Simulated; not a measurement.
## Electronic structure of AlFH5NO2 in real space

```tsv
atom	x (Å)	y (Å)	z (Å)
Al	0.0032	0.0094	0.2297
F	-0.2757	-0.7921	1.6577
O	1.5876	-0.0287	-0.4240
H	1.8547	-0.6406	-1.0910
O	-1.3289	0.0254	-0.8533
H	-2.0966	-0.5008	-0.6952
N	0.0936	1.9214	0.9028
H	1.0085	2.2853	0.6983
H	-0.5899	2.4922	0.4366
H	-0.0619	1.9810	1.8940
```

The calculation used RHF/6-31G*.

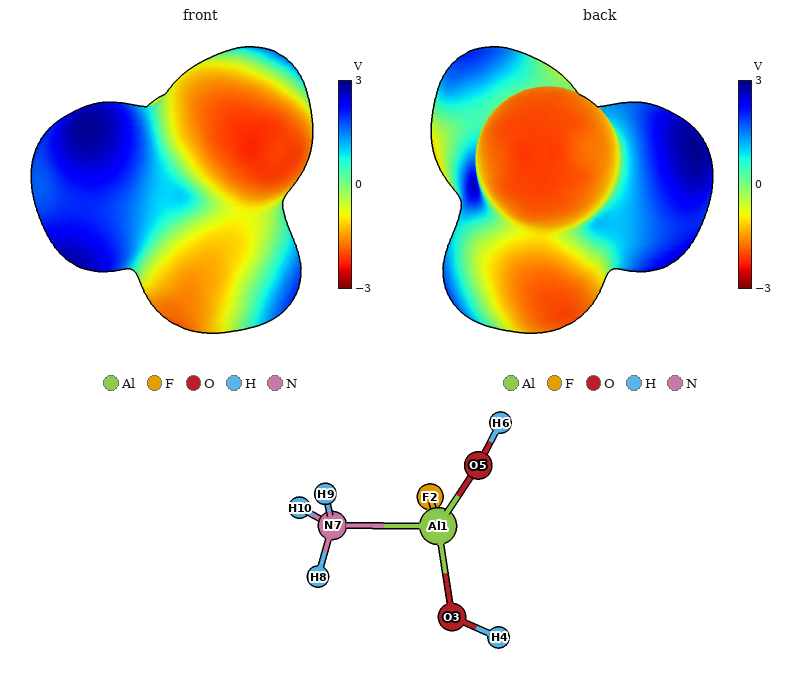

Figure 1. The electrostatic potential painted on the density surface at 0.002 e/bohr³, seen from the front and from behind; red is negative and blue positive. The bare structure is drawn below in the same view.

Describe the electrostatic potential map.

The most negative region (about −2.2 V) lies over O5, the most positive (about +2.9 V) over H9 and H10. O5 is a likely acceptor of a hydrogen bond.

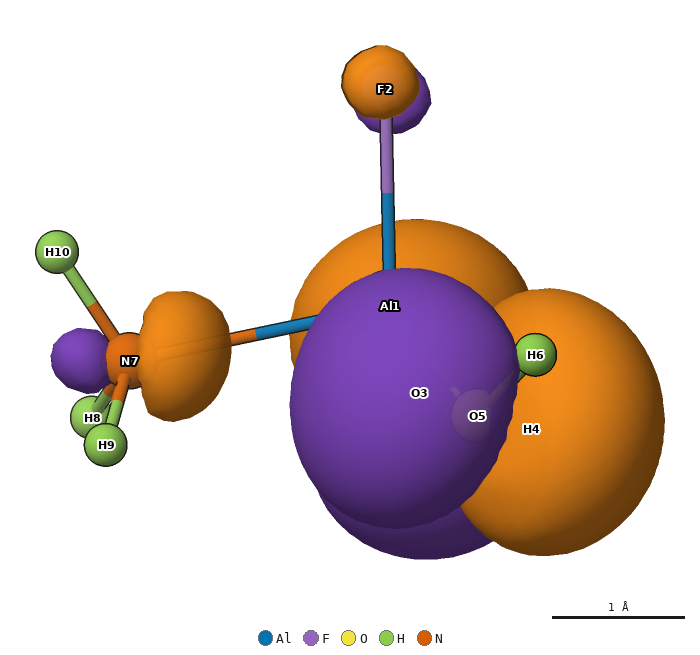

Figure 2. The HOMO at ±0.1 Å⁻³ᐟ² (orange and purple are the two phases), seen from one side.

Where does this orbital lie, and at what energy?

By Hirshfeld shares it lies mainly on O5 (about 50 %) and O3 (about 35 %); largely a combination of lone pairs on O5 and O3. Its energy is −12.24 eV.

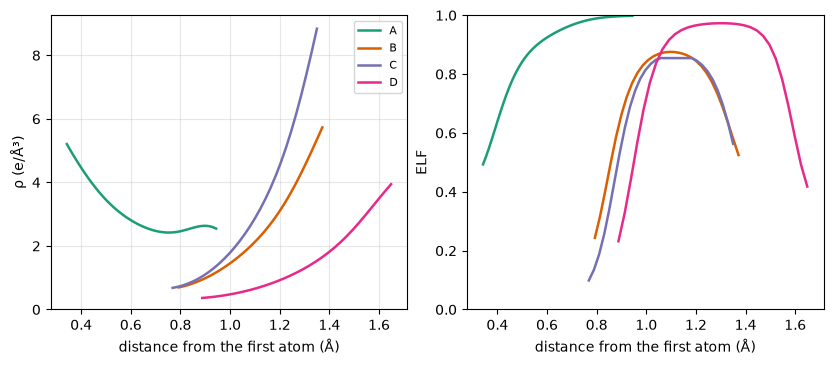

Figure 3. Electron density and ELF along straight lines between neighbouring atoms. The curves leave out the atomic cores.

Which curve belongs to which contact (Al–F, Al–N, Al–O and O–H)? The first atom named is at distance zero.

Curve A: O–H (0.94 Å): the density is about 3.7 e/Å³ at the midpoint; the ELF climbs to about 1 towards the hydrogen, as it does in any bond to H; an ordinary covalent bond to hydrogen. Curve B: Al–O (1.71 Å): ρ at the midpoint is about 0.84 e/Å³; the ELF peaks at about 0.90 in the valence shell of O, 0.6 Å from its nucleus, and is about 0.50 at the midpoint. Curve C: Al–F (1.66 Å): ρ at the midpoint is about 0.82 e/Å³; the ELF peaks at about 0.85 in the valence shell of F, 0.6 Å from its nucleus, and is about 0.25 at the midpoint. Curve D: Al–N (2.03 Å): ρ at the midpoint is about 0.5 e/Å³; the ELF peaks at about 1 in the valence shell of N, 0.7 Å from its nucleus, and is about 0.75 at the midpoint.

The run behind this (10 atoms in its input) needed 23 s on one thread of Arm Neoverse V2, with a peak memory of 0.15 GiB. The command was `dft run input.yaml --threads 1 --pin off --max-ram 2048MiB --backend cpu --events-out ev --progress --plain --runs-dir out`. The host was shared, and the program was a development build.
